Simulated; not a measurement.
## Quasiparticle gap of SbAs (honeycomb monolayer)

Wanted: the fundamental gap of SbAs (honeycomb monolayer) with a many-body correction, and what it costs.

Method: PBE, then G0W0 on it, plane waves, PAW.

## Step 1: The starting structure

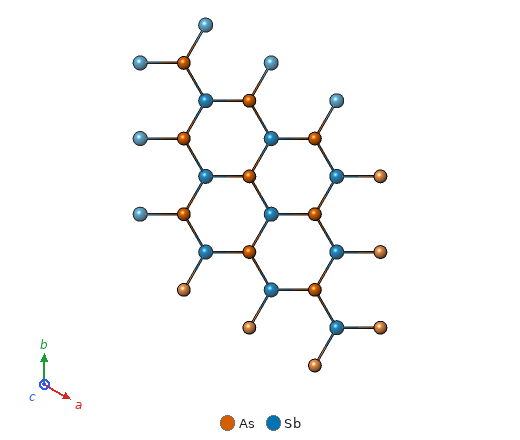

The starting structure, seen from above (arsenic orange, antimony blue). 3×3×1 cells are drawn. Some periodic images of atoms are drawn too.

The cell holds 2 atoms: 1 As and 1 Sb. Its edges and angles: a = 3.860 Å, b = 3.860 Å, c = 30.200 Å, α = 90.0°, β = 90.0°, γ = 120.0°. Vacuum lies along c.

The start is a generated structure, not a measured one. Spin-orbit coupling is left out unless a step names it. The Coulomb interaction is cut off across the vacuum.

## Step 2: Relaxing the structure

A relaxation at this level of theory: leftover forces would pass straight into the levels.

This step: DFT, PBE-D3(BJ), plane waves, PAW; PAW set soft_1.

input.yaml reads:

```yaml
crystal:
  lattice:
    - [3.86, 0.0, 0.0]
    - [-1.93, 3.3428580586, 0.0]
    - [0.0, 0.0, 30.2]
  atoms:
    - { symbol: As, position: [0.3333333333, 0.6666666667, 0.5251655629] }
    - { symbol: Sb, position: [0.6666666667, 0.3333333333, 0.4748344371] }
  periodic: [true, true, false]
kpoints:
  mp_grid: { grid: [6, 6, 1] }
hamiltonian:
  xc: pbe
  dispersion: d3bj
  pseudopotentials: { kind: paw, paw: { folder: soft_1 } }
scf:
  occupations: { method: fermi_dirac, width: 0.02 }
relax:
  f_tol: 0.01
  max_steps: 100
  cell: {}
```

The run is started by

```console
> dft run input.yaml --threads 4 --pin off --max-ram 17510MiB --backend cpu --events-out ev --progress --plain --runs-dir out
```

Numbers of over 12 decimals in the logs are rounded to 6 here.

The log of the run:

```text
Engine: dft, aarch64-unknown-linux-gnu
Pseudopotentials: kind: paw
Pseudopotential: As, paw, valence charge 15, recommended cutoff 420 eV (normal), soft_1/As.paw
Pseudopotential: Sb, paw, valence charge 15, recommended cutoff 420 eV (normal), soft_1/Sb.paw
Functional definition: PBE
  parameter kappa = 0.804
  parameter beta = 0.066725
  exchange = pbe_x(kappa = kappa, mu = beta*pi^2/3)
  correlation = pbe_c(beta = beta)
Crystal: 2 atoms, lattice volume = 389.684 Å³
Basis set: ecut = 420 eV, 7673 PW (Γ), exchange–correlation on 54×54×432 points (8 copies of the dense FFT grid, shifted against one another)
Bands: 19, of which v1, the nominal top of the filled ones, is band 15 counted from 1 (14 counted from 0)
Symmetry: 6 space group operations
Space group: P3m1 (ITA 156), of the structure as read, at distance tolerance 7.3e-5 Å
k-points: 7 of 36 (time reversal used)
Non-local potential: As, projectors of the file, l = 0: 2, l = 1: 2, l = 2: 3, l = 3: 1
Non-local potential: Sb, projectors of the file, l = 0: 2, l = 1: 2, l = 2: 2, l = 3: 1
PAW form: soft (Blöchl's): semilocal exchange-correlation on the pseudo side does not see the compensation charge
PAW one-centre angular grid: As, 590 points (default); XC on 64 Gauss nodes
PAW one-centre angular grid: Sb, 590 points (default); XC on 64 Gauss nodes
Initial density: superposition of atomic densities (neutral atoms: chi_scale 0, normalization atom)
Initial wavefunctions: pseudopotential atomic-orbital guess
Functional: x = pbe(κ = 0.804, μ = 0.219515), c = pbe(β = 0.066725)
iter 1 solved again at ethr=2.56e-3 eV; its pass at ethr=3.10e-3 eV (dr2=7.67e-1 eV) is discarded
SCF iter   1: F=—  HF=-11341.159548 eV  |F-HF|=—  |Δ(HF+E_count)|=         —  Δρ=9.69e-3  dr2=7.79e-1  ethr=2.56e-3  ⟨swp⟩=1.0  Hψ=1235  notcnv=0
preconditioner: auto → none  [insulator: Δε(μ)=1.653 eV  Ē_g=8.757 eV  σ=0.020 eV  W_gap=1.00  n_scr=16 (ndim 8)  ℏωp=5.9 eV  f_vac=0.798  D(μ)=0.00/eV (n_scr^D=0)  ε∞_Penn≈1.5]
SCF iter   2: F=—  HF=-11341.611375 eV  |F-HF|=—  |Δ(HF+E_count)|=   4.52e-1  Δρ=1.10e-2  dr2=5.15e0  ethr=2.56e-3  ⟨swp⟩=5.0  Hψ=435  notcnv=0  recentre
SCF iter   3: F=—  HF=-11341.096402 eV  |F-HF|=—  |Δ(HF+E_count)|=   5.15e-1  Δρ=6.68e-3  dr2=3.71e-1  ethr=2.56e-3  ⟨swp⟩=4.9  Hψ=392  notcnv=0
SCF iter   4: F=—  HF=-11341.055974 eV  |F-HF|=—  |Δ(HF+E_count)|=   4.04e-2  Δρ=3.92e-3  dr2=4.90e-2  ethr=1.24e-3  ⟨swp⟩=3.0  Hψ=234  notcnv=0
SCF iter   5: F=—  HF=-11341.051046 eV  |F-HF|=—  |Δ(HF+E_count)|=   4.93e-3  Δρ=5.02e-4  dr2=4.05e-3  ethr=1.63e-4  ⟨swp⟩=3.4  Hψ=247  notcnv=0
SCF iter   6: F=—  HF=-11341.050504 eV  |F-HF|=—  |Δ(HF+E_count)|=   5.43e-4  Δρ=2.52e-4  dr2=1.07e-4  ethr=1.35e-5  ⟨swp⟩=2.6  Hψ=204  notcnv=0
SCF iter   7: F=—  HF=-11341.050516 eV  |F-HF|=—  |Δ(HF+E_count)|=   1.21e-5  Δρ=8.36e-5  dr2=1.65e-5  ethr=3.55e-7  ⟨swp⟩=3.4  Hψ=282  notcnv=0
SCF iter   8: F=—  HF=-11341.050554 eV  |F-HF|=—  |Δ(HF+E_count)|=   3.85e-5  Δρ=8.99e-6  dr2=4.31e-7  ethr=5.50e-8  ⟨swp⟩=3.0  Hψ=192  notcnv=0
SCF iter   9: F=-11341.050554 eV  HF=-11341.050554 eV  |F-HF|=1.80e-8  |Δ(HF+E_count)|=   5.85e-8  Δρ=3.45e-6  dr2=5.73e-8  ethr=3.33e-10  ⟨swp⟩=7.1  Hψ=590  notcnv=0
SCF 1 converged in 9 iterations: F = -11341.050554 eV  dr2 = 5.73e-8
  greatest PAW one-centre occupation: 0.999 electrons in one spin orbital (limit 2), on the As atom at site 0 (counted from 0), in its partial waves of l = 2
relax step   1: F+E_penalty+E_count = -11341.05055424 eV  Δ(F+E_penalty+E_count) = +0.000e0 eV  max|allowed force component| = 1.468e-1 eV/Å  Δτ_max = 0.0000 Å  P = -0.487 N/m  Ω = 389.684 Å³  fix = [c, alpha, beta]  reactions: c -0.000 N/m  (9 SCF iters, dr2 threshold 1.00e-7 eV, accepted)
[...]
relax step   2: F+E_penalty+E_count = -11341.04739099 eV  Δ(F+E_penalty+E_count) = +3.163e-3 eV  max|allowed force component| = 3.593e-1 eV/Å  Δτ_max = 0.0214 Å  P = +0.096 N/m  Ω = 386.787 Å³  energy of the carried Pulay correction = +5.250e-5 eV  fix = [c, alpha, beta]  (7 SCF iters, dr2 threshold 2.00e-7 eV, rejected (line search))
[...]
relax step   3: F+E_penalty+E_count = -11341.05291744 eV  Δ(F+E_penalty+E_count) = -2.363e-3 eV  max|allowed force component| = 7.877e-3 eV/Å  Δτ_max = 0.0051 Å  P = -0.255 N/m  Ω = 387.679 Å³  energy of the carried Pulay correction = +3.630e-5 eV  fix = [c, alpha, beta]  reactions: c -0.000 N/m  (10 SCF iters, accepted)
[...]
relax step   4: F+E_penalty+E_count = -11341.05389615 eV  Δ(F+E_penalty+E_count) = -9.787e-4 eV  max|allowed force component| = 1.857e-2 eV/Å  Δτ_max = 0.0012 Å  P = -0.035 N/m  Ω = 384.653 Å³  energy of the carried Pulay correction = +9.143e-5 eV  fix = [c, alpha, beta]  reactions: c -0.000 N/m  (6 SCF iters, dr2 threshold 1.22e-7 eV, accepted)
[...]
relax step   5: F+E_penalty+E_count = -11341.05396299 eV  Δ(F+E_penalty+E_count) = -6.684e-5 eV  max|allowed force component| = 2.916e-3 eV/Å  Δτ_max = 0.0013 Å  P = +0.002 N/m  Ω = 383.924 Å³  energy of the carried Pulay correction = +1.048e-4 eV  fix = [c, alpha, beta]  reactions: c +0.000 N/m  (6 SCF iters, dr2 threshold 2.16e-8 eV, accepted)
[...]
relax step   6: F+E_penalty+E_count = -11341.05386328 eV  Δ(F+E_penalty+E_count) = +9.970e-5 eV  max|allowed force component| = 2.995e-3 eV/Å  Δτ_max = 0.0000 Å  P = +0.001 N/m  Ω = 383.924 Å³  fix = [c, alpha, beta]  reactions: c +0.000 N/m  stress off target by 1.40e-3 N/m on what of the cell is left free  SCF on the basis re-selected at this cell (its energy is not comparable with the rows above)  (7 SCF iters)
basis re-selected at this cell: Δ(F+E_penalty+E_count) = +9.970e-5 eV, ΔP = -0.000 N/m vs the last step (what re-selecting the basis moved, of the pressure what is left beyond the Pulay correction that the steps carried, after the strain that the cell walked since its last selection, with what the two solves' SCF thresholds leave and, on support functions, any second-order correction that the steps lacked; it is no m [...]
SCF converged after 7 iterations
Free energy (F): -11341.053863 eV
Harris-Foulkes:  -11341.053863 eV  (|F-HF|=3.64e-11)
Internal energy: -11341.053863 eV  (E = F + TS)
E sigma→0 (E₀):  -11341.053863 eV
Fermi energy:    -4.354446 eV
--- Per-component energies (eV) ---
  E_band       = -835.027838
  E_kinetic    = 258.527213
  E_local      = -45408.576561  (includes V_loc(G=0)·N_el)
  E_nonlocal   = -3.344755
  E_hartree    = 22475.200143
  E_xc         = -168.159968
  E_vxc        = -162.888995  (∫ρ·V_xc dr)
  E_paw        = -6556.930835  (= ΣΔE_a)
  E_vpaw       = -469.145049  (= ΣTr[D̂ρ^β])
  E_aug_tail   = 0.000132  (compensation charges beyond the density's cutoff)
  E_ewald      = 18062.678094
  E_disp       = -0.447327  (pairwise vdW)
  E_smearing   = -0.000000  (= −TS)
  E_closure    = 0.000000  (closes the sum)
  Σ components = -11341.053863   (vs F -11341.053863, Δ=0.00e0)
--- Forces (eV/Å), atoms counted from 1 ---
  atom   1  As     0.00000000     0.00000000     0.00299530
  atom   2  Sb     0.00000000    -0.00000000    -0.00299505
  max |Σ_I F_I| component: 2.47e-7 eV/Å
--- 2D stress c σ (N/m, compression-positive) ---
        0.001399      -0.000000       0.000000
       -0.000000       0.001399      -0.000000
        0.000000      -0.000000       0.000000
  P = ½ c Tr σ = 0.0014 N/m
--- Relaxed structure (5 steps of the walk, 4 accepted, 1 SCFs on fresh bases) ---
  F+E_penalty+E_count = -11341.05386328 eV   max|allowed force component| = 2.995e-3 eV/Å   (the final SCF, on the basis selected at the relaxed cell)
  cell:  # Å, volume = 383.9237 Å³
    - [3.831366, -1.0596544040384496e-18, 0]
    - [-1.915683, 3.318061, 0]
    - [0, 0, 30.2]
  atoms:
    - { symbol: As, position: [0.333333, 0.666667, 0.525080] }
    - { symbol: Sb, position: [0.666667, 0.333333, 0.474920] }
```

The job ended after 14 s (4 threads of Arm Neoverse N1, shared host; peak memory 0.58 GiB).

Relaxation path:

```csv
step,energy less that of the first step (eV),largest force component (eV/Å),volume (Å³)
1,0.0000,0.1468,389.68
2,0.0032,0.3593,386.79
3,-0.0024,0.0079,387.68
4,-0.0033,0.0186,384.65
5,-0.0034,0.0029,383.92
6*,-0.0033,0.0030,383.92
```

Relaxation steps marked * repeat the geometry before them on a plane-wave basis chosen anew for their cell, so energy and pressure can jump there. Relaxation step 2 was tried and not accepted.

The run keeps the 6 symmetry operations that it works with, so distortions that break them were not tested.

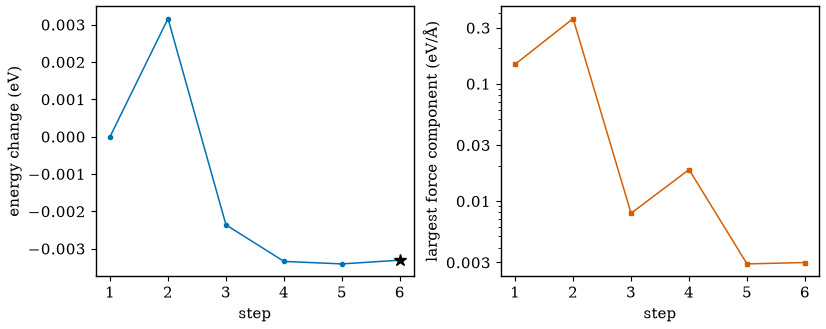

Energy and largest force along the relaxation. Stars mark steps on a basis chosen anew.

```csv
cell as run,before,after,change
a (Å),3.860,3.831,-0.7 %
b (Å),3.860,3.831,-0.7 %
```

The relaxed structure:

```xyz
2
Lattice="3.8314 0.0000 0.0000 -1.9157 3.3181 0.0000 0.0000 0.0000 30.2000" Properties=species:S:1:pos:R:3
As    0.0000    2.2120   15.8574
Sb    1.9157    1.1060   14.3426
```

## Step 3: The PBE band structure

The cheap functional maps the bands first; the places of the edges decide which points the dearer methods must see.

This step: DFT, PBE, plane waves, PAW; PAW set soft_1.

The cell differs from the one that the last finished run ended in (c 30.200 → 26.200 Å).

input.yaml reads:

```yaml
crystal:
  lattice:
    - [3.8313664449, 0.0, 0.0]
    - [-1.9156832225, 3.3180606725, 0.0]
    - [0.0, 0.0, 26.2]
  atoms:
    - { symbol: As, position: [0.3333333333, 0.6666666667, 0.5289092242] }
    - { symbol: Sb, position: [0.6666666667, 0.3333333333, 0.4710907758] }
  periodic: [true, true, false]
kpoints:
  mp_grid: { grid: [6, 6, 1] }
  band_path:
    path:
      - [0, 0, 0]
      - [0.5, 0, 0]
      - [0.3333333333333, 0.3333333333333, 0]
      - [0, 0, 0]
    npoints: 10
hamiltonian:
  xc: pbe
  pseudopotentials: { kind: paw, paw: { folder: soft_1 } }
scf:
  occupations: { method: fermi_dirac, width: 0.02 }
  n_extra_bands: 4
output:
  eigenvalues: true
  forces: true
  stress: true
  write_density: true
  write_potential: true
  elf: true
  volumetric_format: npy
```

The log of the run:

```text
[...]
Crystal: 2 atoms, lattice volume = 333.073 Å³
Basis set: ecut = 420 eV, 6519 PW (Γ), exchange–correlation on 54×54×360 points (8 copies of the dense FFT grid, shifted against one another)
Bands: 19, of which v1, the nominal top of the filled ones, is band 15 counted from 1 (14 counted from 0)
Symmetry: 6 space group operations
[...]
k-points: 7 of 36 (time reversal used)
[...]
SCF iter   9: F=-11340.606534 eV  HF=-11340.606534 eV  |F-HF|=2.40e-8  |Δ(HF+E_count)|=   5.29e-8  Δρ=3.50e-6  dr2=5.02e-8  ethr=3.33e-10  ⟨swp⟩=17.1  Hψ=1294  notcnv=0
SCF 1 converged in 9 iterations: F = -11340.606534 eV  dr2 = 5.02e-8
[...]
NSCF: frozen V_eff on 31 k-points
SCF converged after 9 iterations
Free energy (F): -11340.606534 eV
[...]
Internal energy: -11340.606534 eV  (E = F + TS)
E sigma→0 (E₀):  -11340.606534 eV
Fermi energy:    -4.354173 eV
[...]
--- Forces (eV/Å), atoms counted from 1 ---
  atom   1  As     0.00000000     0.00000000     0.03147386
  atom   2  Sb    -0.00000000    -0.00000000    -0.03147387
  max |Σ_I F_I| component: 1.52e-8 eV/Å
--- 2D stress c σ (N/m, compression-positive) ---
        0.595072      -0.000000       0.000000
       -0.000000       0.595072       0.000000
        0.000000       0.000000       0.000000
  P = ½ c Tr σ = 0.5951 N/m
--- Band table (eV; the first three rows and the last of 7) ---
  k-point 0: bands = [... 11 lower, -11.8506, -5.7223, -5.0577, -5.0577, -3.2517, -1.7283, -1.7283, -0.6171]
  k-point 1: bands = [... 11 lower, -11.8319, -7.0310, -5.6433, -5.5937, -2.9603, -1.4016 (-1.4016°), -1.2284, -0.1803]
  k-point 2: bands = [... 11 lower, -12.3680, -8.4074, -6.4390, -5.8850, -3.6287, -1.5959, -0.9471, 0.6588]
  k-point 6: bands = [... 11 lower, -13.5407, -9.0103, -7.1589, -6.7950, -3.4074, -1.3627, -0.6555, 2.2658]
  ° read free of the cell's end (the report's vacuum.weakly_bound_levels)
```

Elapsed: 6.1 s, on 4 threads; peak memory 0.55 GiB; 23 s of CPU time.

Reading the cycles: dr2 is the Hartree energy of the density residual (eV), the measure of convergence; HF is the Harris–Foulkes estimate of the energy, which meets the free energy F at convergence.

This step gave:

```yaml
filled_bands: 15
gap: 1.429 eV
valence_top_at: Γ
conduction_bottom_at: k = (0.000, 0.333, 0.000)
least_direct_gap: 1.806 eV
cell_height: 26.20 Å
thickness_between_outer_atoms: 1.515 Å
ionisation_potential_top_face: 5.230 eV
electron_affinity_top_face: 3.801 eV
```

The gap is indirect, with the least direct gap 0.38 eV higher.

The electronic bands at the labelled points (eV, zero at the top of the highest nominally filled band):

```csv
point,band 12,band 13,band 14,band 15,band 16,band 17,band 18,band 19
Γ,-6.79,-0.66,0.00,0.00,1.81,3.33,3.33,4.44
M,-8.22,-3.24,-1.69,-1.55,1.75,2.83,4.07,5.62
K,-8.48,-3.95,-2.10,-1.74,1.65,3.69,4.40,7.32
Γ,-6.79,-0.66,0.00,0.00,1.81,3.33,3.33,4.44
```

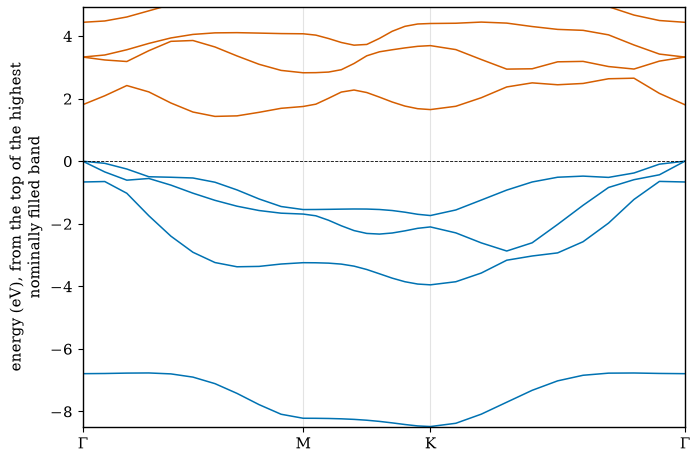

Electronic bands along the path; lines of filled and empty bands in two colours.

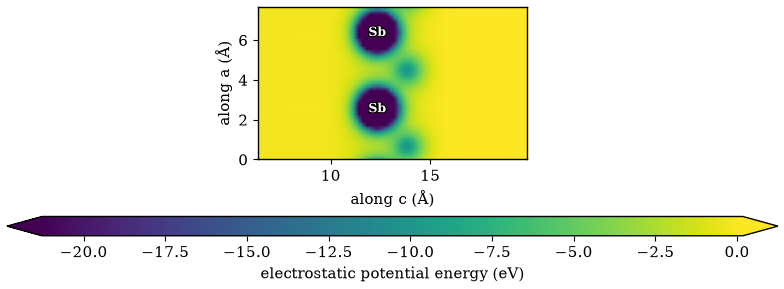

Electrostatic potential energy in the ca plane at fractional y = 0.333, with atoms of Sb within 0.2 Å of it. With pseudopotentials it is smooth inside the atoms' cores, unlike the true potential. The far vacuum is left out of the map.

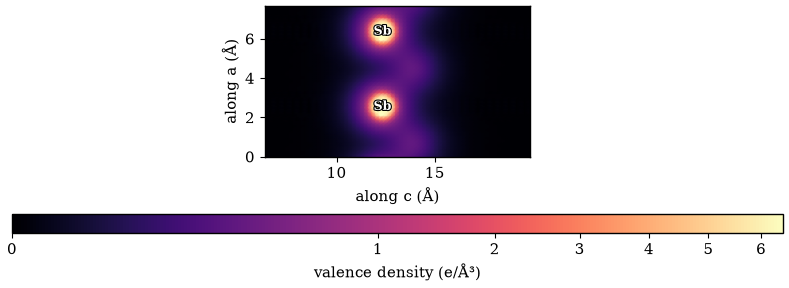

Valence density in the ca plane at fractional y = 0.333, with atoms of Sb within 0.2 Å of it. It is the smooth field of the valence electrons, not physical close to the nuclei. The colour scale is stretched toward low values. The far vacuum is left out of the map.

[end of part 1 of 2]

[Paths, hosts, dates, memory and timing lines, banners, echoed tables and standing remarks are left out of the program output.]

[Logs are printed without paths, hosts, clocks, repeated set-up lines and the standing remarks that a program may print on its own settings, such as how far it seeks lower states.]

[Runs of the session that timed out or met a known fault of the program may be left out.]

[Cells called generated may have been cut or substituted from an entry of the Crystallography Open Database or the Materials Project.]

[Hosts, paths, dates, database ids (printed as entryN), source tags and the programs' standing remarks are cut or masked in the printed files.]
